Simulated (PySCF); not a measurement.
**C3H9NP2Si (SMILES N#CCP([SiH3])CP): density, localisation and related maps**

```yaml
atoms:
  - { symbol: N, position_ang: [-0.4210, 1.9157, -2.0356] }
  - { symbol: C, position_ang: [-0.3369, 1.8285, -0.8970] }
  - { symbol: C, position_ang: [-0.2353, 1.6480, 0.5164] }
  - { symbol: P, position_ang: [-0.3810, -0.1634, 0.9953] }
  - { symbol: Si, position_ang: [-2.1411, -0.7938, -0.2580] }
  - { symbol: C, position_ang: [0.9888, -0.8432, -0.0689] }
  - { symbol: P, position_ang: [2.6094, -0.2735, 0.6599] }
  - { symbol: H, position_ang: [-1.0330, 2.1947, 1.0280] }
  - { symbol: H, position_ang: [0.7358, 2.0115, 0.8710] }
  - { symbol: H, position_ang: [-2.4345, -2.1572, 0.1839] }
  - { symbol: H, position_ang: [-3.2336, 0.1152, 0.0852] }
  - { symbol: H, position_ang: [-1.8838, -0.7785, -1.6963] }
  - { symbol: H, position_ang: [0.9057, -0.4809, -1.0982] }
  - { symbol: H, position_ang: [0.9250, -1.9340, -0.0629] }
  - { symbol: H, position_ang: [2.5278, -1.0850, 1.7887] }
  - { symbol: H, position_ang: [3.4001, -1.1951, -0.0228] }
```

Geometry: GFN2-xTB.

Method: PySCF, PBE0/pcSseg-1, SCF density, gas phase, non-relativistic.

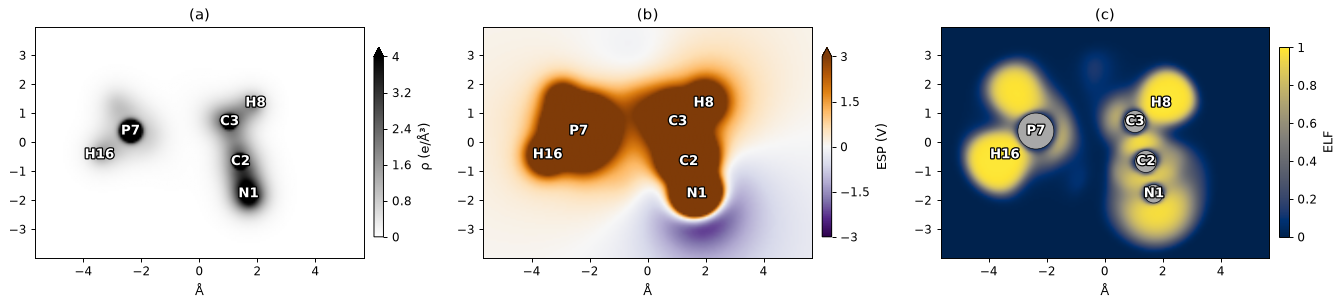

Figure 1. (a) electron density; (b) electrostatic potential; (c) ELF on the plane of atoms C2, C3 and H8. Grey discs cover the atomic cores in the ELF map.

**What does the map show?**

- Atoms in the plane: N, C, P and H.
- C–N (1.15 Å): ρ at the midpoint is about 3.6 e/Å³; the ELF peaks at about 0.85 between the atoms; a short, multiple covalent bond.
- C–C (1.43 Å): ρ is about 1.9 e/Å³ halfway; the ELF peaks at about 0.95 between the atoms: localised, covalent bonding.
- C–H (1.09 Å): ρ at the midpoint is about 2 e/Å³; the ELF climbs to about 1 towards the hydrogen, as it does in any bond to H (a covalent bond by its length).
- P–H (1.39 Å): ρ is about 1.1 e/Å³ halfway; the ELF climbs to about 1 towards the hydrogen.
- The ELF also peaks beside N1, away from the bonds: lone-pair regions.
- In this plane, outside the dense part of the molecule, the potential is most negative (−2.2 V) near N1.

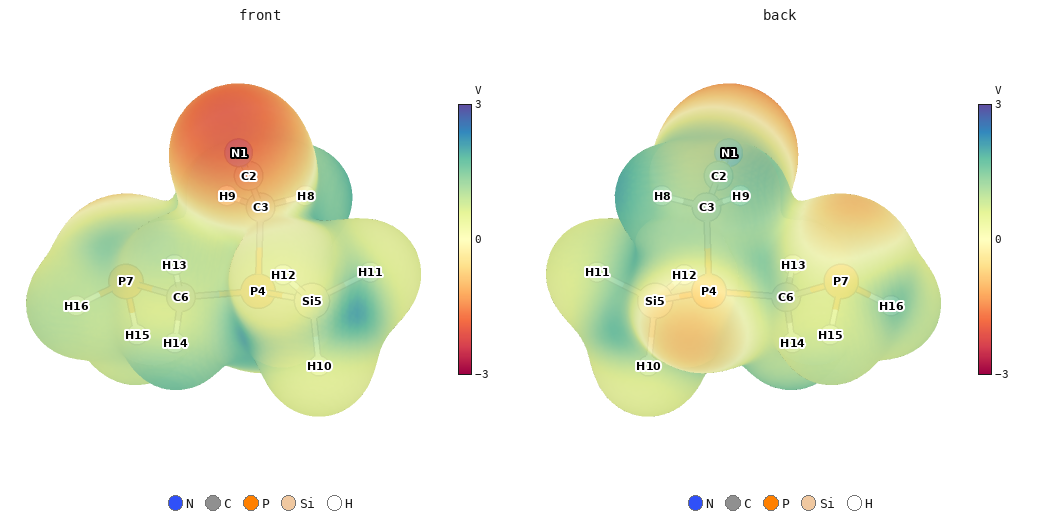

Figure 2. The electrostatic potential painted on the density surface at 0.004 e/bohr³, seen from the front and from behind; the colour scale runs from red (negative) to blue (positive).

**Where is the surface potential most negative and most positive?**

The most negative region (about −2.0 V) lies over N1, the most positive (about +1.9 V) over Si5 and H8. N1 is a likely acceptor of a hydrogen bond.

**What dipole moment does the calculation give?**

Its dipole moment is 2.73 D.

Time and hardware: the PBE0/pcSseg-1 NMR shielding run behind this (16 atoms in its input) took 36 s on one thread of Arm Neoverse V1, with a peak memory of 0.84 GiB. The host was shared with other jobs.
